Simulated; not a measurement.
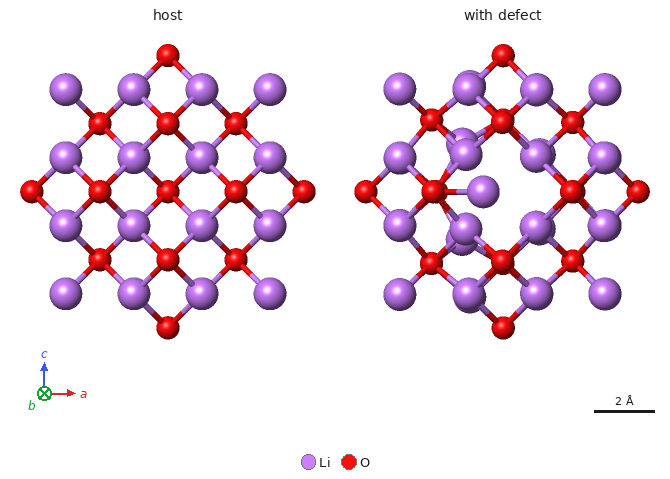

Left: perfect Li2O. Right: the same region with one point defect, after relaxing the atoms in a supercell of 96 sites. The picture is a ball-and-stick view of the atoms within 5.4 Å of one point, in a slice 5.0 Å thick across the line of sight, seen along the b axis.

These are results of an electronic-structure code, DFT, PBEsol, PAW, plane waves, not measurements. Settings: plane-wave cutoff 420 eV; k-point mesh 1 × 1 × 1; mesh shifted by (0.25, 0.25, 0.25); collinear spin. Fermi-Dirac smearing of 0.01 eV. A uniform background neutralises the charged cell. The axes drawn are those of the host's conventional cell.

What kind of defect was made?

Answer. An oxygen atom is replaced by lithium.

The charge state of the cell is −1.

How does the lattice respond?

Answer. In the host the O atom has 8 Li at 1.98 Å; the Li atom ends with 2 Li at 1.89 Å, 1 O at 2.22 Å. Of the host's atoms, a lithium atom moves furthest from its site, by 0.56 Å. The Li atom itself moves 0.93 Å from where it was put. The cell's net moment is 2.00 μB.

Limits of the set-up: the cell is charged, on a uniform background, and energies carry no finite-size correction.

Timing: the run behind this (96 atoms in its input, 3 SCF iterations) took 13 s of wall time on one NVIDIA GB200 GPU, with 8 threads of Arm Neoverse V2. The command was `dft run in.yaml --threads 8 --pin off --max-ram 118750MiB --runs-dir r --events-out ev --progress --plain --backend cuda --devices 0, --max-vram 170GiB`. The machine was shared, and the program was a development build.
